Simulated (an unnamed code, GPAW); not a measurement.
# Cutoff, mesh and smearing for N/W(100)

Aim: the settings at which the work function of N/W(100) stops moving.

Calculated with GPAW 26.7.0 and the unnamed code; unnamed-code plane waves; slab in vacuum with a dipole correction, relaxation, in the first sound run; inputs show where later runs differ.

### Step 1. The starting structure

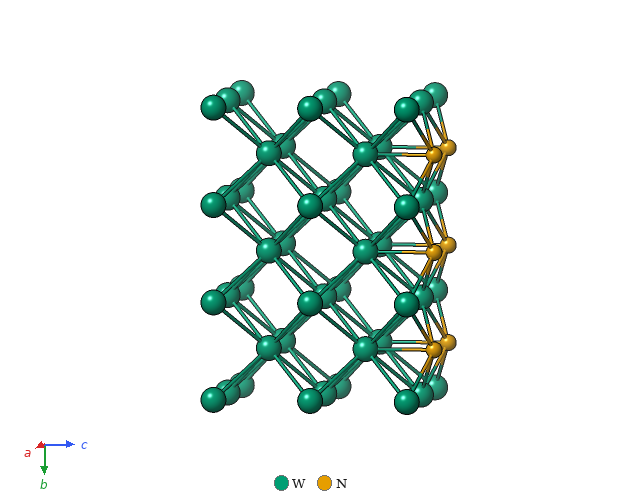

Start, viewed from the side, with the c axis across the page; tungsten teal, nitrogen orange. 2×3×1 cells are drawn. Some periodic images of atoms are drawn too.

The cell holds 6 atoms: 5 W and 1 N. Its edges and angles: a = 3.160 Å, b = 3.160 Å, c = 24.980 Å, α = 90.0°, β = 90.0°, γ = 90.0°. Vacuum lies along c.

### Step 2. Relaxing the atoms

The atoms are relaxed first, since the surface dipole, and with it the work function, follows the positions of the outer layers. The lowest 2 atoms are held at bulk positions and keep their forces.

The input, input.yaml:

```yaml
crystal:
  lattice:
    - [3.16, 0.0, 0.0]
    - [0.0, 3.16, 0.0]
    - [0.0, 0.0, 24.9803786792]
  atoms:
    - { symbol: W, position: [0.0, 0.0, 0.360282769] }
    - { symbol: W, position: [0.5, 0.5, 0.4235324106] }
    - { symbol: W, position: [0.0, 0.0, 0.4867820523] }
    - { symbol: W, position: [0.5, 0.5, 0.5500316939] }
    - { symbol: W, position: [0.0, 0.0, 0.6132813356] }
    - { symbol: "N", position: [0.5, 0.5, 0.639717231] }
kpoints:
  mp_grid: { grid: [10, 10, 1] }
hamiltonian:
  xc: pbe
scf:
  occupations: { method: fermi_dirac, width: 0.1 }
efield:
  axis: 3
  dipole_correction: true
  ramp_width: 0.05
relax:
  f_tol: 0.02
  max_steps: 60
  constraints: [{ sites: [0, 1] }]
output:
  write_potential: true
  write_density: true
  volumetric_format: npy
```

Run with:

```sh
> dft run input.yaml --threads 4 --pin off --max-ram 8192MiB --backend cpu --events-out ev --progress --plain --runs-dir out
```

Numbers of over 12 decimals in the logs are rounded to 6 here.

The program printed:

```text
Engine: dft, x86_64-unknown-linux-gnu
Pseudopotentials: kind: paw
Pseudopotential: W, paw, valence charge 14, recommended cutoff 420 eV (normal), W.paw
Pseudopotential: N, paw, valence charge 5, recommended cutoff 420 eV (normal), N.paw
Functional definition: PBE
  parameter kappa = 0.804
  parameter beta = 0.066725
  exchange = pbe_x(kappa = kappa, mu = beta*pi^2/3)
  correlation = pbe_c(beta = beta)
Crystal: 6 atoms, lattice volume = 249.444 Å³
Basis set: ecut = 420 eV, 4915 PW (Γ), exchange–correlation on 48×48×360 points (8 copies of the dense FFT grid, shifted against one another)
Bands: 45, of which v1, the nominal top of the filled ones, is band 38 counted from 1 (37 counted from 0)
Symmetry: 8 space group operations
Space group: P4mm (ITA 99), of the structure as read, at distance tolerance 6.3e-5 Å
k-points: 21 of 100
Non-local potential: W, projectors of the file, l = 0: 3, l = 1: 2, l = 2: 2, l = 3: 1
Non-local potential: N, projectors of the file, l = 0: 2, l = 1: 2, l = 2: 1
PAW form: soft (Blöchl's): semilocal exchange-correlation on the pseudo side does not see the compensation charge
PAW one-centre angular grid: W, 590 points (default); XC on 64 Gauss nodes
PAW one-centre angular grid: N, 110 points (default); XC on 64 Gauss nodes
Initial density: superposition of atomic densities (neutral atoms: chi_scale 0, normalization atom), corrected by the library's trained network
Initial wavefunctions: pseudopotential atomic-orbital guess
Functional: x = pbe(κ = 0.804, μ = 0.219515), c = pbe(β = 0.066725)
SCF iter   1: F=—  HF=-52304.394849 eV  |F-HF|=—  |Δ(HF+E_count)|=         —  Δρ=6.10e-3  dr2=2.55e-1  ethr=1.77e-3  p=-0.003 e·Å  D=-2.22e-3 V/Å  ΔV_dip=0.06 eV  dr2_dipole=6.36e-2  V_vac-E_F(+/−)=4.35/4.29 eV  ⟨swp⟩=8.9  Hψ=4686  notcnv=0
efield: sawtooth ramp at fractional position 0.9750 (placed from the atoms, in the widest stretch of the axis that holds none; the zero of the levels goes with the place), width 0.0500; the density the first Hamiltonian is built on has a dipole p = -0.003 e·Å; the dipole correction subtracts the counter field D = -2.22e-3 V/Å, which shifts the + side's vacuum level by +0.06 eV against the − side's; the planar-averaged density in the ramp window peaks in size at 1.6e-5 e/Å³
preconditioner: auto → LDOS  [metal: Δε(μ)=0.025 eV  Ē_g=5.410 eV  σ=0.100 eV  W_gap=0.06  n_scr=52 (ndim 8)  ℏωp=13.9 eV  f_vac=0.586  D(μ)=4.31/eV (n_scr^D=14)  β→1.0]
SCF iter   2: F=—  HF=-52304.386949 eV  |F-HF|=—  |Δ(HF+E_count)|=   7.90e-3  Δρ=3.46e-3  dr2=1.03e-1  ethr=3.40e-4  p=-0.013 e·Å  D=-9.63e-3 V/Å  ΔV_dip=0.24 eV  dr2_dipole=4.53e-3  V_vac-E_F(+/−)=4.44/4.20 eV  ⟨swp⟩=2.2  Hψ=1578  notcnv=0
SCF iter   3: F=—  HF=-52304.378088 eV  |F-HF|=—  |Δ(HF+E_count)|=   8.86e-3  Δρ=9.97e-4  dr2=7.92e-3  ethr=1.37e-4  p=-0.008 e·Å  D=-6.01e-3 V/Å  ΔV_dip=0.15 eV  dr2_dipole=6.64e-5  V_vac-E_F(+/−)=4.36/4.21 eV  ⟨swp⟩=2.0  Hψ=1354  notcnv=0
SCF iter   4: F=—  HF=-52304.377806 eV  |F-HF|=—  |Δ(HF+E_count)|=   2.83e-4  Δρ=3.18e-4  dr2=3.22e-4  ethr=1.06e-5  p=-0.009 e·Å  D=-6.31e-3 V/Å  ΔV_dip=0.16 eV  dr2_dipole=2.58e-6  V_vac-E_F(+/−)=4.36/4.20 eV  ⟨swp⟩=2.3  Hψ=1299  notcnv=0
SCF iter   5: F=—  HF=-52304.377953 eV  |F-HF|=—  |Δ(HF+E_count)|=   1.47e-4  Δρ=1.27e-4  dr2=5.13e-5  ethr=4.29e-7  p=-0.009 e·Å  D=-6.43e-3 V/Å  ΔV_dip=0.16 eV  dr2_dipole=6.90e-6  V_vac-E_F(+/−)=4.36/4.20 eV  ⟨swp⟩=2.9  Hψ=1552  notcnv=0
SCF iter   6: F=-52304.378006 eV  HF=-52304.378001 eV  |F-HF|=5.38e-6  |Δ(HF+E_count)|=   4.76e-5  Δρ=5.48e-5  dr2=8.09e-6  ethr=1.33e-8  p=-0.009 e·Å  D=-6.31e-3 V/Å  ΔV_dip=0.16 eV  dr2_dipole=4.55e-8  V_vac-E_F(+/−)=4.35/4.20 eV  ⟨swp⟩=15.5  Hψ=11066  notcnv=0
SCF 1 converged in 6 iterations: F = -52304.378006 eV  dr2 = 8.09e-6
  greatest PAW one-centre occupation: 1.000 electrons in one spin orbital (limit 2), on the W atom at site 1 (counted from 0), in its partial waves of l = 0
relax step   1: F+E_penalty+E_count = -52304.37800607 eV  Δ(F+E_penalty+E_count) = +0.000e0 eV  max|allowed force component| = 2.214e0 eV/Å  Δτ_max = 0.0000 Å  (6 SCF iters, dr2 threshold 1.00e-5 eV, accepted)
Initial density: handed on by an earlier stage of this run
Initial wavefunctions: those handed on with the density
iter 1 solved again at ethr=1.09e-3 eV; its pass at ethr=3.10e-3 eV (dr2=8.15e-1 eV) is discarded
SCF iter   1: F=—  HF=-52304.636368 eV  |F-HF|=—  |Δ(HF+E_count)|=         —  Δρ=1.12e-2  dr2=7.79e-1  ethr=1.09e-3  p=-0.009 e·Å  D=-6.31e-3 V/Å  ΔV_dip=0.16 eV  dr2_dipole=2.74e-1  V_vac-E_F(+/−)=4.34/4.19 eV  ⟨swp⟩=1.8  Hψ=3910  notcnv=0
efield: sawtooth ramp at fractional position 0.9750 (handed on by an earlier solve), width 0.0500; the density the first Hamiltonian is built on has a dipole p = -0.009 e·Å; the dipole correction subtracts the counter field D = -6.31e-3 V/Å, which shifts the + side's vacuum level by +0.16 eV against the − side's; the planar-averaged density in the ramp window peaks in size at 2.4e-6 e/Å³
preconditioner: auto → LDOS  [metal: Δε(μ)=0.008 eV  Ē_g=5.432 eV  σ=0.100 eV  W_gap=0.02  n_scr=52 (ndim 8)  ℏωp=13.9 eV  f_vac=0.580  D(μ)=5.33/eV (n_scr^D=14)  β→1.0]
SCF iter   2: F=—  HF=-52304.602605 eV  |F-HF|=—  |Δ(HF+E_count)|=   3.38e-2  Δρ=6.11e-3  dr2=3.03e-1  ethr=1.04e-3  p=0.011 e·Å  D=7.93e-3 V/Å  ΔV_dip=-0.20 eV  dr2_dipole=4.70e-2  V_vac-E_F(+/−)=4.01/4.21 eV  ⟨swp⟩=2.7  Hψ=1544  notcnv=0
SCF iter   3: F=—  HF=-52304.579689 eV  |F-HF|=—  |Δ(HF+E_count)|=   2.29e-2  Δρ=2.05e-3  dr2=2.01e-2  ethr=4.03e-4  p=0.012 e·Å  D=8.93e-3 V/Å  ΔV_dip=-0.22 eV  dr2_dipole=2.76e-3  V_vac-E_F(+/−)=3.98/4.20 eV  ⟨swp⟩=2.0  Hψ=1492  notcnv=0
SCF iter   4: F=—  HF=-52304.576733 eV  |F-HF|=—  |Δ(HF+E_count)|=   2.96e-3  Δρ=6.41e-4  dr2=3.18e-3  ethr=2.69e-5  p=0.018 e·Å  D=1.27e-2 V/Å  ΔV_dip=-0.32 eV  dr2_dipole=5.38e-5  V_vac-E_F(+/−)=3.88/4.20 eV  ⟨swp⟩=3.0  Hψ=1698  notcnv=0
SCF iter   5: F=—  HF=-52304.576395 eV  |F-HF|=—  |Δ(HF+E_count)|=   3.38e-4  Δρ=2.68e-4  dr2=8.44e-4  ethr=4.23e-6  p=0.022 e·Å  D=1.58e-2 V/Å  ΔV_dip=-0.39 eV  dr2_dipole=3.65e-5  V_vac-E_F(+/−)=3.80/4.19 eV  ⟨swp⟩=2.4  Hψ=1329  notcnv=0
SCF iter   6: F=—  HF=-52304.576314 eV  |F-HF|=—  |Δ(HF+E_count)|=   8.09e-5  Δρ=1.08e-4  dr2=1.01e-4  ethr=1.13e-6  p=0.025 e·Å  D=1.82e-2 V/Å  ΔV_dip=-0.46 eV  dr2_dipole=1.45e-5  V_vac-E_F(+/−)=3.74/4.19 eV  ⟨swp⟩=2.3  Hψ=1337  notcnv=0
[...]
efield: sawtooth ramp at fractional position 0.9750 (handed on by an earlier solve), width 0.0500; the density the first Hamiltonian is built on has a dipole p = 0.026 e·Å; the dipole correction subtracts the counter field D = 1.88e-2 V/Å, which shifts the + side's vacuum level by -0.47 eV against the − side's; the planar-averaged density in the ramp window peaks in size at 3.3e-6 e/Å³
preconditioner: auto → LDOS  [metal: Δε(μ)=0.022 eV  Ē_g=5.459 eV  σ=0.100 eV  W_gap=0.06  n_scr=52 (ndim 8)  ℏωp=13.9 eV  f_vac=0.582  D(μ)=5.98/eV (n_scr^D=36)  β→1.0]
SCF iter   2: F=—  HF=-52304.633931 eV  |F-HF|=—  |Δ(HF+E_count)|=   2.38e-2  Δρ=2.74e-3  dr2=5.38e-2  ethr=7.42e-4  p=0.031 e·Å  D=2.23e-2 V/Å  ΔV_dip=-0.56 eV  dr2_dipole=8.11e-4  V_vac-E_F(+/−)=3.64/4.20 eV  ⟨swp⟩=2.0  Hψ=1620  notcnv=0
SCF iter   3: F=—  HF=-52304.628596 eV  |F-HF|=—  |Δ(HF+E_count)|=   5.34e-3  Δρ=8.95e-4  dr2=1.06e-2  ethr=7.17e-5  p=0.031 e·Å  D=2.26e-2 V/Å  ΔV_dip=-0.56 eV  dr2_dipole=4.76e-4  V_vac-E_F(+/−)=3.63/4.20 eV  ⟨swp⟩=3.0  Hψ=1823  notcnv=0
SCF iter   4: F=—  HF=-52304.627078 eV  |F-HF|=—  |Δ(HF+E_count)|=   1.52e-3  Δρ=2.46e-4  dr2=5.80e-4  ethr=1.42e-5  p=0.033 e·Å  D=2.39e-2 V/Å  ΔV_dip=-0.60 eV  dr2_dipole=1.58e-6  V_vac-E_F(+/−)=3.60/4.19 eV  ⟨swp⟩=2.1  Hψ=1391  notcnv=0
SCF iter   5: F=—  HF=-52304.627024 eV  |F-HF|=—  |Δ(HF+E_count)|=   5.36e-5  Δρ=1.26e-4  dr2=2.31e-4  ethr=7.74e-7  p=0.035 e·Å  D=2.52e-2 V/Å  ΔV_dip=-0.63 eV  dr2_dipole=1.55e-5  V_vac-E_F(+/−)=3.56/4.19 eV  ⟨swp⟩=2.3  Hψ=1403  notcnv=0
SCF iter   6: F=-52304.626995 eV  HF=-52304.627004 eV  |F-HF|=9.05e-6  |Δ(HF+E_count)|=   1.96e-5  Δρ=5.54e-5  dr2=1.40e-5  ethr=1.33e-7  p=0.036 e·Å  D=2.64e-2 V/Å  ΔV_dip=-0.66 eV  dr2_dipole=3.92e-7  V_vac-E_F(+/−)=3.53/4.19 eV  ⟨swp⟩=13.7  Hψ=10427  notcnv=0
SCF 3 converged in 6 iterations: F = -52304.626995 eV  dr2 = 1.40e-5
relax step   3: F+E_penalty+E_count = -52304.62699540 eV  Δ(F+E_penalty+E_count) = -5.070e-2 eV  max|allowed force component| = 3.658e-1 eV/Å  Δτ_max = 0.0721 Å  (6 SCF iters, dr2 threshold 1.00e-4 eV, accepted)
[...]
relax step   4: F+E_penalty+E_count = -52304.63436961 eV  Δ(F+E_penalty+E_count) = -7.374e-3 eV  max|allowed force component| = 3.907e-2 eV/Å  Δτ_max = 0.0195 Å  (5 SCF iters, dr2 threshold 9.42e-6 eV, accepted)
SCF iter   1: F=—  HF=-52304.634392 eV  |F-HF|=—  |Δ(HF+E_count)|=         —  Δρ=2.10e-4  dr2=4.34e-4  ethr=6.43e-6  p=0.036 e·Å  D=2.59e-2 V/Å  ΔV_dip=-0.65 eV  dr2_dipole=1.21e-4  V_vac-E_F(+/−)=3.55/4.19 eV  ⟨swp⟩=2.0  Hψ=1475  notcnv=0
efield: sawtooth ramp at fractional position 0.9750 (handed on by an earlier solve), width 0.0500; the density the first Hamiltonian is built on has a dipole p = 0.036 e·Å; the dipole correction subtracts the counter field D = 2.59e-2 V/Å, which shifts the + side's vacuum level by -0.65 eV against the − side's; the planar-averaged density in the ramp window peaks in size at 2.9e-6 e/Å³
preconditioner: auto → LDOS  [metal: Δε(μ)=0.008 eV  Ē_g=5.448 eV  σ=0.100 eV  W_gap=0.02  n_scr=52 (ndim 8)  ℏωp=13.9 eV  f_vac=0.582  D(μ)=5.69/eV (n_scr^D=28)  β→1.0]
SCF iter   2: F=—  HF=-52304.634363 eV  |F-HF|=—  |Δ(HF+E_count)|=   2.93e-5  Δρ=9.49e-5  dr2=6.50e-5  ethr=5.78e-7  p=0.035 e·Å  D=2.57e-2 V/Å  ΔV_dip=-0.64 eV  dr2_dipole=3.68e-6  V_vac-E_F(+/−)=3.55/4.19 eV  ⟨swp⟩=2.0  Hψ=1359  notcnv=0
SCF iter   3: F=—  HF=-52304.634431 eV  |F-HF|=—  |Δ(HF+E_count)|=   6.85e-5  Δρ=3.61e-5  dr2=1.11e-5  ethr=8.66e-8  p=0.035 e·Å  D=2.57e-2 V/Å  ΔV_dip=-0.64 eV  dr2_dipole=7.26e-7  V_vac-E_F(+/−)=3.55/4.19 eV  ⟨swp⟩=2.7  Hψ=1457  notcnv=0
SCF iter   4: F=—  HF=-52304.634430 eV  |F-HF|=—  |Δ(HF+E_count)|=   1.10e-6  Δρ=4.70e-6  dr2=1.68e-7  ethr=1.48e-8  p=0.035 e·Å  D=2.57e-2 V/Å  ΔV_dip=-0.64 eV  dr2_dipole=1.83e-8  V_vac-E_F(+/−)=3.55/4.19 eV  ⟨swp⟩=2.8  Hψ=1375  notcnv=0
SCF iter   5: F=-52304.634430 eV  HF=-52304.634430 eV  |F-HF|=1.62e-9  |Δ(HF+E_count)|=   4.65e-8  Δρ=2.22e-6  dr2=3.40e-8  ethr=1.33e-10  p=0.035 e·Å  D=2.57e-2 V/Å  ΔV_dip=-0.64 eV  dr2_dipole=9.73e-10  V_vac-E_F(+/−)=3.55/4.19 eV  ⟨swp⟩=12.7  Hψ=8181  notcnv=0
SCF 5 converged in 5 iterations: F = -52304.634430 eV  dr2 = 3.40e-8
relax step   5: F+E_penalty+E_count = -52304.63443003 eV  Δ(F+E_penalty+E_count) = -6.041e-5 eV  max|allowed force component| = 3.707e-3 eV/Å  Δτ_max = 0.0022 Å  (5 SCF iters, accepted)
NSCF: frozen V_eff on 21 k-points
the band table was solved once a step of the walk had ended and its energy, with any forces and stress, was formed, with the checks that follow a solve (4548 applications of the Hamiltonian). They found nothing against the state; the energy, forces and stress were not computed again (output.eigenvalues in the input reference)
WARN: The output density's exchange-correlation potential varies sharply where the density is thin. Do not read a vacuum level from v_tot or v_xc, or from such a field of the output density. On a cell that repeats whose density bears no net charge and no dipole along the vacuum's axis use v_es (v_loc + v_h of the components); under efield.dipole_correction with no amplitude use v_es + v_field, which holds any externa [...]
SCF converged after 5 iterations
Free energy (F): -52304.634430 eV
Harris-Foulkes:  -52304.634430 eV  (|F-HF|=1.62e-9)
Internal energy: -52304.449525 eV  (E = F + TS)
E sigma→0 (E₀):  -52304.541977 eV
Entropy (-TS):   -0.184905 eV (-30.818 meV/atom)
Fermi energy:    5.066860 eV
Dipole field:    D = 0.025622 V/Å  (p = 0.035320 e·Å, saw-weighted, corrected)
Work function:   Φ+ = 3.5536 eV   Φ− = 4.1936 eV
Levels:          The Fermi level and band energies are counted from a zero that moves with the ramp; work functions are not
--- Per-component energies (eV) ---
  E_band       = -1660.270123
  E_kinetic    = 2366.548856
  E_local      = -96427.393808  (includes V_loc(G=0)·N_el)
  E_nonlocal   = 50.763749
  E_hartree    = 47126.719297
  E_xc         = -1387.220437
  E_vxc        = -1260.334890  (∫ρ·V_xc dr)
  E_paw        = -42939.159087  (= ΣΔE_a)
  E_vpaw       = -643.386194  (= ΣTr[D̂ρ^β])
  E_aug_tail   = -0.000224  (compensation charges beyond the density's cutoff)
  E_efield     = 0.000452  (sawtooth field / dipole correction)
  E_vefield    = 0.069044  (∫n·V_field dr)
  E_ewald      = 38905.291677
  E_smearing   = -0.184905  (= −TS)
  E_closure    = -0.000000  (closes the sum)
  Σ components = -52304.634430   (vs F -52304.634430, Δ=0.00e0)
--- Forces (eV/Å), atoms counted from 1 ---
  atom   1  W      0.00000000     0.00000000     1.47146415
  atom   2  W     -0.00000000     0.00000000    -1.47025862
  atom   3  W      0.00000000    -0.00000000     0.00008004
  atom   4  W      0.00000000     0.00000000     0.00204119
  atom   5  W      0.00000000     0.00000000     0.00037995
  atom   6  N     -0.00000000     0.00000000    -0.00370702
  max |Σ_I F_I| component: 3.19e-7 eV/Å
--- Band table (eV; the first three rows and the last of 21) ---
  k-point 0: bands = [... 34 lower, 4.1282, 4.1613, 4.2146, 4.7687, 4.9703, 5.0655, 5.0655, 5.1599, ... 3 higher]
  k-point 1: bands = [... 34 lower, 3.8388, 4.3544, 4.4818, 4.8131, 4.8302, 5.1059, 5.4267, 5.5327, ... 3 higher]
  k-point 2: bands = [... 34 lower, 3.7181, 4.1676, 4.3025, 4.9119, 5.0432, 5.4885, 5.5175, 5.9493, ... 3 higher]
  k-point 20: bands = [... 34 lower, 4.2087, 4.2087, 5.9284, 6.9071, 7.0178, 7.1638, 7.1837, 7.1837, ... 3 higher]
--- Relaxed structure (5 steps of the walk, 5 accepted, 0 SCFs on fresh bases) ---
  F+E_penalty+E_count = -52304.63443003 eV   max|allowed force component| = 3.707e-3 eV/Å
  atoms:
    - { symbol: W, position: [0.0, 0.0, 0.360283] }
    - { symbol: W, position: [0.500000, 0.500000, 0.4235324106] }
    - { symbol: W, position: [1.742059739532721e-18, 0, 0.487916] }
    - { symbol: W, position: [0.500000, 0.500000, 0.550829] }
    - { symbol: W, position: [1.2788632634643477e-17, 0, 0.621608] }
    - { symbol: N, position: [0.500000, 0.500000, 0.635036] }
```

Elapsed: 28 s, on 4 threads of Intel Xeon Platinum 8259CL at 2.50GHz (Skylake/Cascade Lake), shared host; peak memory 0.69 GiB.

This run has no spin polarisation although its electron count is odd.

Relaxation path:

```csv
step,energy less that of the first step (eV),largest force component (eV/Å)
1,0.0000,2.2143
2,-0.1983,1.3788
3,-0.2490,0.3658
4,-0.2564,0.0391
5,-0.2564,0.0037
```

Forces are held to the 8 operations that the run works with; a distortion that breaks them can't arise in this run.

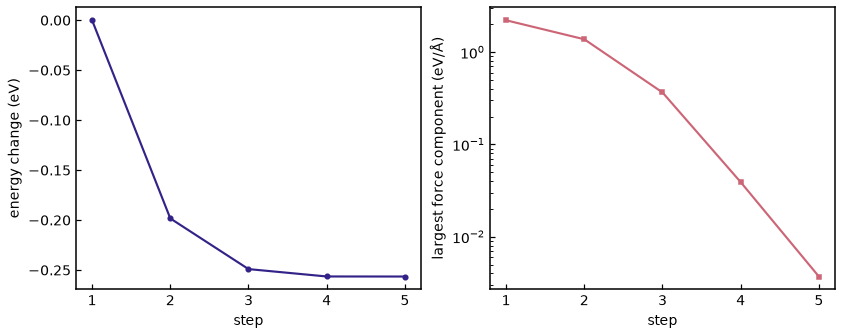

Energy and largest force along the relaxation.

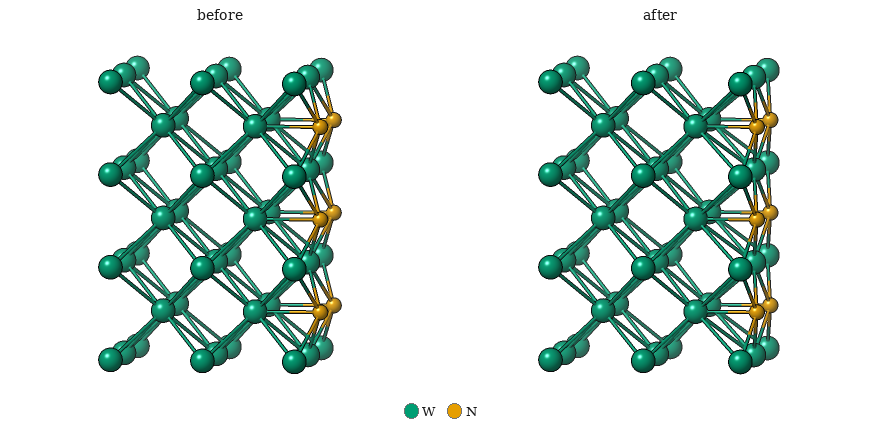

The structure before and after the relaxation, drawn at the same scale.

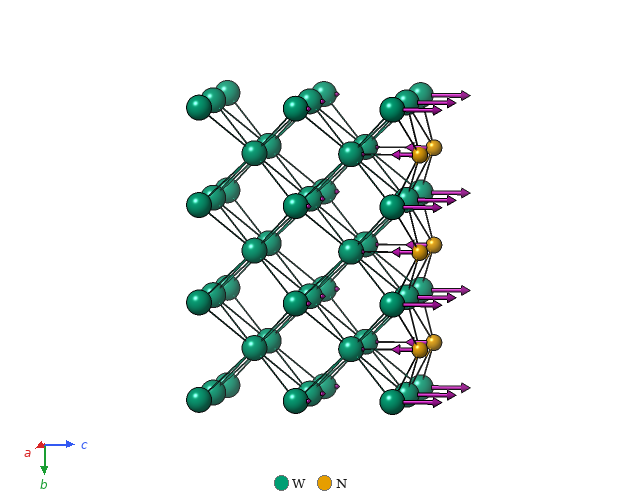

Displacements in the relaxation, exaggerated; the longest in the cell stands for 0.21 Å. 2×3×1 cells are drawn. Some periodic images of atoms are drawn too.

The atoms that moved most (Å):

```csv
atom,dx,dy,dz,length
W5,0.000,0.000,0.208,0.208
N6,0.000,0.000,-0.117,0.117
W3,0.000,0.000,0.028,0.028
W4,0.000,0.000,0.020,0.020
```

Final coordinates:

```cif
data_structure
_symmetry_space_group_name_H-M 'P 1'
_symmetry_Int_Tables_number 1
_cell_length_a 3.1600
_cell_length_b 3.1600
_cell_length_c 24.9804
_cell_angle_alpha 90.000
_cell_angle_beta 90.000
_cell_angle_gamma 90.000
_cell_volume 249.44
loop_
_atom_site_label
_atom_site_type_symbol
_atom_site_fract_x
_atom_site_fract_y
_atom_site_fract_z
_atom_site_occupancy
W1 W 0.00000 0.00000 0.36028 1
W2 W 0.50000 0.50000 0.42353 1
W3 W 0.00000 0.00000 0.48792 1
W4 W 0.50000 0.50000 0.55083 1
W5 W 0.00000 0.00000 0.62161 1
N6 N 0.50000 0.50000 0.63504 1
```

Numbers from this step:

```yaml
free_energy: -52304.6344 eV
smearing_term_ts: 0.1849 eV
symmetry_operations: 8
upper_work_function: 3.554 eV
lower_work_function: 4.194 eV
dipole_along_the_normal: 0.03532 e·Å
dipole_field: 0.02562 V/Å
vacuum_level_above: 8.620 eV
vacuum_level_below: 9.261 eV
```

The electrostatic potential energy of an electron (with the applied field's), less the Fermi level, planar mean oscillates, so the rows of the table below give means over windows of 1.53 Å about each position, cut where the curve ends. Its maxima inside the range that stand out by 2 % of the span (Å: eV): 9.9: -9.19, 11.4: -9.14, 12.9: -9.90, 14.6: -7.08. Its minima: 9.0: -14.8, 10.5: -15.3, 12.2: -15.4, 13.7: -15.5, 15.7: -22.6.

The electrostatic potential energy of an electron (with the applied field's), less the Fermi level, planar mean by z; means over each step:

```csv
z (Å),"electrostatic potential energy of an electron (with the applied field's), less the Fermi level, planar mean (eV)"
0.77,4.13
2.29,4.19
3.82,4.19
5.35,4.17
6.88,3.56
8.41,-7.12
9.95,-12.2
11.47,-12.3
13.00,-12.7
14.53,-11.3
16.06,-12.9
17.59,2.96
19.12,3.54
20.65,3.55
22.18,3.55
23.71,3.56
```

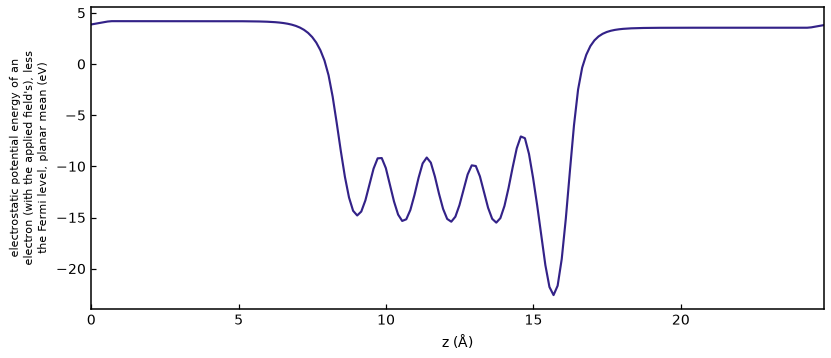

Electrostatic potential energy of an electron (with the applied field's), less the Fermi level, planar mean against z.

(Part 1 of 3 ends here.)

[Logs are printed without paths, hosts, clocks, repeated set-up lines and the standing remarks that a program may print on its own settings, such as how far it seeks lower states.]

[Hosts, paths, dates, database ids (printed as entryN), source tags and the programs' standing remarks are cut or masked in the printed files.]
